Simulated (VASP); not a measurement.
# Density of states by layer: Cu(111)

A slab of 7 layers with Cu(111) faces, not relaxed. Calculated in VASP with the PBE functional (a plane-wave cutoff of 300 eV and 18 × 18 × 1 k-points). The curves give the density of states an atom of a layer. Energies come in steps of 0.2 eV.

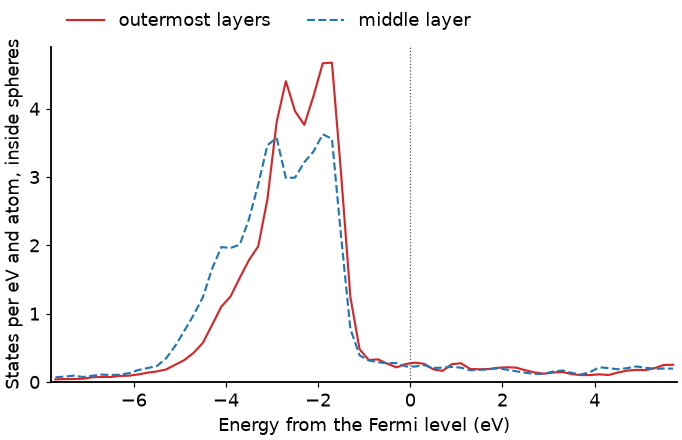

The filled d band is narrower in the outermost layers, with a standard deviation of 0.8 eV against 0.9 eV in the middle. The centre of the filled d band lies 0.3 eV higher in the outermost layers.

Cost of the run (VASP, SCF, bands and DOS, PBE, Cu, 7 atoms, k-mesh 18×18×1, cutoff 300 eV): 3.3 min of wall time on 2 MPI ranks of AMD EPYC 7R43 (Zen 3), shared host.
